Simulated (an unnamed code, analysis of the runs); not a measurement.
# Scatterers in a linear Na chain, part 5 of 5

Aim: how strongly do single defects scatter electrons in this chain?

unnamed code; DFT PBE, plane waves, PAW; relaxation of a chain's period (the session's first sound run).

So far, conductance of the junction (G₀): step 5 (the open system, 14 atoms, spin collinear, defect CN placed at the side, bridge …) 2.4e-4; step 8 (transmission, 13 atoms, spin none, defect S placed at the side, top site) 0.386.

**9. Landauer integrals, 13 atoms**

This step: Landauer integrals over the computed T(E), interpolated linearly between its energies (analysis of the runs above).

This step gave:

| Item | Value |
| --- | --- |
| conductance at 300 K, interpolated from T(E) | 0.3858 G₀ |
| thermopower at 300 K | -2.329 μV/K |
| Lorenz number over L0 | 0.9812 |

T(E) held rigid; rough near sharp steps of T(E). Conductance at 300 K against shift of the leads' level:

```csv
shift of the leads' level (eV),conductance at 300 K (G₀)
-0.6,0.0134
-0.4,0.101
-0.2,0.287
0.0,0.386
0.2,0.414
0.4,0.582
0.6,0.877
0.8,0.995
1.0,0.947
1.2,0.849
1.4,0.661
1.6,0.385
```

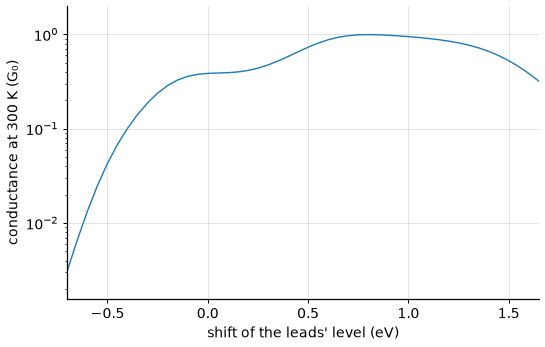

Conductance at 300 K against shift of the leads' level.

T(E) held rigid; rough near sharp steps of T(E). Table of thermopower at 300 K by shift of the leads' level:

```csv
shift of the leads' level (eV),thermopower at 300 K (μV/K)
-0.6,-100
-0.4,-53.1
-0.2,-23.0
0.0,-2.33
0.2,-6.79
0.4,-16.6
0.6,-10.4
0.8,-0.0877
1.0,2.89
1.2,5.70
1.4,13.6
1.6,25.8
```

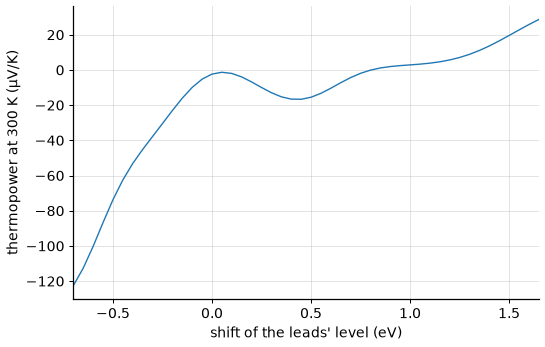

Thermopower at 300 K, plotted against shift of the leads' level.

The two levels move by half the bias each and T(E) is held rigid. Current from the zero-bias T(E) against bias:

```csv
bias (V),current from the zero-bias T(E) (μA)
0.000,0
0.100,2.98
0.200,5.93
0.300,8.80
0.400,11.6
0.500,14.2
0.600,16.8
0.700,19.4
0.800,22.0
0.900,24.7
1.000,27.6
1.100,30.7
1.200,34.0
1.300,37.6
1.400,41.3
1.500,45.1
1.600,49.0
1.700,52.8
1.800,56.6
1.900,60.4
2.000,64.1
```

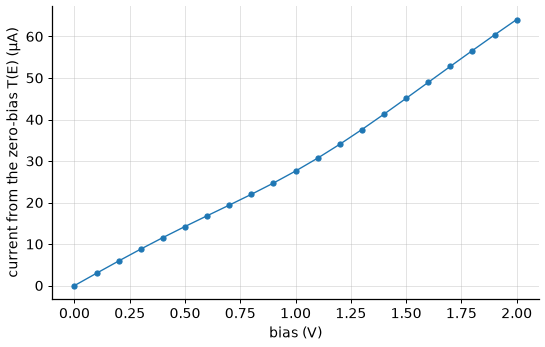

Current from the zero-bias T(E), plotted against bias.

The thermopower is -2.33 μV/K. The Lorenz ratio is 0.98, where the Wiedemann-Franz law gives 1. Moving the level by up to 0.1 eV either way gives -9.9 to -1.3 μV/K.

**10. A varied input**

This step: DFT PBE, plane waves, PAW; transmission of a junction in a chain; changed: output.transmission.e_range = [-0.02, 0.02], output.transmission.de = 0.01, scf.max_iter = 50 (unnamed code).

System of this step: linear Na chain, CN placed at the side, bridge site. The cell holds 14 atoms: 12 Na, 1 C and 1 N. Its edges and angles: a = 7.500 Å, b = 7.500 Å, c = 40.435 Å, α = 90.0°, β = 90.0°, γ = 90.0°. Regions: held atoms, 7 atoms (7 Na); free atoms, 7 atoms (5 Na, 1 C and 1 N). Vacuum lies along a and b. The structure's axis is c.

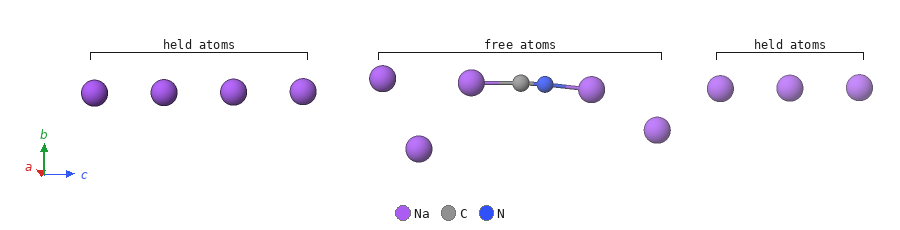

The cell of this step (sodium purple, carbon grey, nitrogen blue).

The input of the transmission run (CN placed at the side, bridge site) is made doubtful on purpose.

input.yaml reads:

```yaml
crystal:
  lattice:
    - [7.5, 0.0, 0.0]
    - [0.0, 7.5, 0.0]
    - [0.0, 0.0, 40.4353613881]
  atoms:
    - { symbol: Na, position: [0.5, 0.5, 0.0] }
    - { symbol: Na, position: [0.5, 0.5, 0.083333333] }
    - { symbol: Na, position: [0.5, 0.5, 0.166666667] }
    - { symbol: Na, position: [0.5, 0.5, 0.25] }
    - { symbol: Na, position: [0.5, 0.5796192755, 0.3453104952], spin: 0.15 }
    - { symbol: Na, position: [0.5, 0.1259247133, 0.3887363522] }
    - { symbol: Na, position: [0.5, 0.5491996291, 0.4515105746] }
    - { symbol: Na, position: [0.5, 0.4996160497, 0.5957167758] }
    - { symbol: Na, position: [0.5, 0.2358986089, 0.6743359261], spin: 0.08 }
    - { symbol: Na, position: [0.5, 0.5, 0.75] }
    - { symbol: Na, position: [0.5, 0.5, 0.833333333] }
    - { symbol: Na, position: [0.5, 0.5, 0.916666667] }
    - { symbol: C, position: [0.5, 0.5446271213, 0.5109828285] }
    - { symbol: "N", position: [0.5, 0.5355648611, 0.5399315153] }
magnetization:
  spin_polarized: true
kpoints:
  mp_grid: { grid: [1, 1, 3] }
scf:
  occupations: { method: fermi_dirac, width: 0.05 }
  max_iter: 50
hamiltonian:
  xc: pbe
output:
  transmission:
    e_range: [-0.02, 0.02]
    de: 0.01
    kmesh: [1, 1]
    reduced_basis: true
    leads: [[11, 0]]
  dos: { projected: true, e_range: [-4, 3] }
  write_potential: true
  write_density: true
  volumetric_format: npy
```

The run is started by

```
> dft run input.yaml --threads 4 --pin off --max-ram 8192MiB --backend cpu --events-out ev --progress --plain --runs-dir out
```

Numbers of over 12 decimals in the logs are rounded to 6 here.

Log:

```text
[...]
Crystal: 14 atoms, lattice volume = 2274.489 Å³
Basis set: ecut = 420 eV, 44495 PW (Γ)
Bands: 73, of which v1, the nominal top of the filled ones, is band 59 counted from 1 (58 counted from 0)
Symmetry: 2 space group operations
[...]
k-points: 2 of 3 (time reversal used)
[...]
Starting moments: Σ|m| = 0.23 μB on 2 of 14 sites
[...]
SCF iter   1: F=—  HF=-18471.316831 eV  |F-HF|=—  |Δ(HF+E_count)|=         —  Δρ=1.66e-2 (↑1.66e-2 ↓1.66e-2)  dr2=1.12e2  dr2_m=4.89e-2  M=0.007 μB ∫|m|=0.033 μB  β_m=0.30  ethr=3.10e-3  ⟨swp⟩=8.5  Hψ=1390  notcnv=0  defer=6
[...]
SCF iter  43: F=-18466.885315 eV  HF=-18466.885315 eV  |F-HF|=5.22e-9  |Δ(HF+E_count)|=   3.73e-8  Δρ=1.70e-7 (↑1.70e-7 ↓1.60e-7)  dr2=3.84e-9  dr2_m=4.63e-10  M=0.947 μB ∫|m|=2.502 μB  ethr=5.96e-12  ⟨swp⟩=6.0  Hψ=744  notcnv=0
SCF 1 converged in 43 iterations: F = -18466.885315 eV  dr2 = 3.84e-9
[...]
transmission: 102 of 612 steps passed
transmission: 153 of 612 steps passed
[...]
transmission: 612 of 612 steps passed
[...]
SCF converged after 43 iterations
Magnetization: 0.9470 μB (58.9735 up, 58.0265 down)
Absolute magnetization: 2.5103 μB (∫|ρ↑−ρ↓|, with the PAW one-centre terms)
[...]
Per-site moments (μB) at R_I (Å): [(0.00527594, 1.389966), (0.00977594, 1.389966), (0.00973319, 1.389966), (0.011127, 1.389966), (0.049053, 1.579490), (0.017658, 1.579490), (0.00627644, 0.992073), (0.010577, 0.937098), (0.027423, 1.503447), (0.031341, 1.389966), (0.010190, 1.389966), (0.010589, 1.389966), (0.00152539, 0.483665), (0.0017935, 0.483665)]
Free energy (F): -18466.885315 eV
[...]
Internal energy: -18466.870836 eV  (E = F + TS)
E sigma→0 (E₀):  -18466.878075 eV
Entropy (-TS):   -0.014479 eV (-1.034 meV/atom)
Fermi energy:    -2.006900 eV
[...]
--- Band table (eV) ---
  k-point 0 ↑: bands = [... 55 lower, -2.7635, -2.5823, -2.3452, -2.1907, -1.6723, -1.3274, -0.9087, -0.6913, ... 10 higher]
  k-point 1 ↑: bands = [... 55 lower, -2.7651, -2.5791, -2.3518, -2.1848, -1.6764, -1.3228, -0.9114, -0.6899, ... 10 higher]
  k-point 0 ↓: bands = [... 55 lower, -2.7107, -2.5363, -2.3123, -1.8336, -1.6127, -1.2634, -0.8339, -0.6376, ... 10 higher]
  k-point 1 ↓: bands = [... 55 lower, -2.7117, -2.5346, -2.3143, -1.8281, -1.6209, -1.2575, -0.8369, -0.6363, ... 10 higher]
--- Transmission ---
  basis      : 497 plane waves across, 51 finite elements along
  points     : 1, standing for a mesh of 1 x 1
[...]
channels       : 1.000000e0 up, 1.000000e0 down
    conductance    : none, the energies end too early or step too widely for 300 K: set another output.transmission.e_range or a lower de, or, where they end at an eighth of basis.ecutwfc, a higher one
  junction   : crystal 0 to crystal 0, 1.68 to 38.75 Å
    transmission   : 2.646651e-4 up, 1.626283e-4 down
[...]
```

Elapsed: 77 s, on 4 threads of Intel Xeon Platinum 8259CL at 2.50GHz (Skylake/Cascade Lake), shared host; peak memory 3.2 GiB; 4.1 min of CPU time.

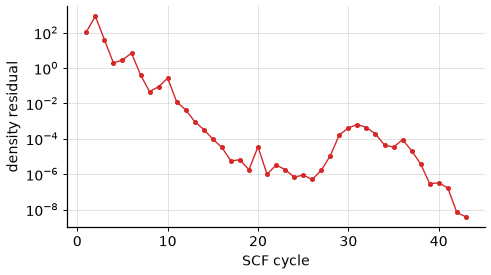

Residual by cycle in this run.

The run finished. A setting was moved off its sound value on purpose, so it serves as a test and not as the result.

The fault put into the input: a range too narrow for a conductance (output.transmission.e_range = [-0.02, 0.02] and output.transmission.de = 0.01).

**11. Results**

| Quantity | Value |
| --- | --- |
| conductance of the perfect wire | 1.000 G₀ |
| conductance, CN placed at the side, bridge site | 2.4e-4 G₀ |
| thermopower, CN placed at the side, bridge site | 5.28 μV/K |
| spin polarisation of T at the Fermi level, CN placed at the side, bridge site | 23.7 % |
| conductance, S placed at the side, top site | 0.386 G₀ |
| thermopower, S placed at the side, top site | -2.33 μV/K |

The lowest conductance comes with CN placed at the side, bridge site (2.4e-4 G₀) and the highest with S placed at the side, top site (0.386 G₀). With CN placed at the side, bridge site, 0 % of the conductance of that run's own lead (1.000 G₀) is left, so it blocks most of the current. With S placed at the side, top site, 39 % of the conductance of that run's own lead (1.000 G₀) is left. Transport is coherent and elastic here: the atoms are frozen, so scattering by vibrations plays no part. With CN placed at the side, bridge site and S placed at the side, top site several atoms of the wire itself moved far in the relaxation, so the changed stretch between the held leads may scatter as well as the defect. Adsorbates are named by the site where they were placed; the distances after each relaxation show where they ended. No search over magnetic orders was made; another may lie lower. In 3 runs the program finds the step of the lead's Hamiltonian too large, so longer leads may change the transmission. The box is narrow for bonds this long, so the chain feels its sideways images. One term of the program's error estimate for a conductance, of a junction or of the perfect wire, reaches 36 % in this session. The adsorbed S moved by 2.6 Å in the relaxation, so the site named is where it was put. The program marked the mesh across the current as unconverged (a run): one point across may be too few, as where atoms come near their images or a face has no vacuum. The lead's cell of one atom keeps the chain straight and evenly spaced; a zigzag or dimerised form may lie lower.

[Logs are printed without paths, hosts, clocks, repeated set-up lines and the standing remarks that a program may print on its own settings, such as how far it seeks lower states.]

[Hosts, paths, dates, database ids (printed as entryN), source tags and the programs' standing remarks are cut or masked in the printed files.]
